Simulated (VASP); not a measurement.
# GaAs beside InP: band line-up

The map shows the density of states layer by layer in a superlattice of GaAs and InP, 24 atoms joined at (110) planes. An LDA calculation by VASP (a plane-wave cutoff of 420 eV and 6 × 4 × 1 k-points). The diagram gives the band edges of the two bulk crystals, lined up by the potentials at the atomic cores on either side of the contact; the numbers are gaps in eV. For HSE06 the line-up is the same and the bulk edges are recomputed.

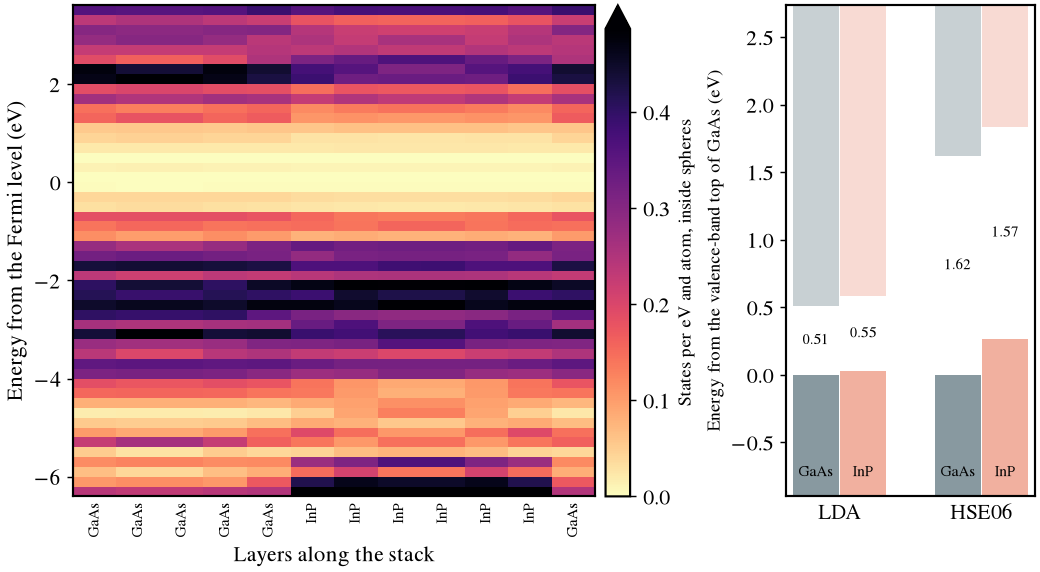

LDA puts the valence-band top of InP 0.03 eV above that of GaAs and its conduction-band bottom 0.07 eV above. HSE06 puts the valence-band top of InP 0.27 eV above that of GaAs and its conduction-band bottom 0.22 eV above. So the choice of functional moves these offsets by up to 0.2 eV. Where a computed gap is too small, the real conduction edge lies higher than drawn, which can change the order of the edges. Both share the in-plane lattice of GaAs, so InP is strained, which shifts its edges. Spin–orbit coupling is left out.

Cost of the run (VASP, SCF and DOS, LDA, InGaAsP, 24 atoms, k-mesh 6×4×1, cutoff 420 eV): 96 s of wall time on 8 MPI ranks of Intel Xeon 6975P-C (Granite Rapids), shared host.
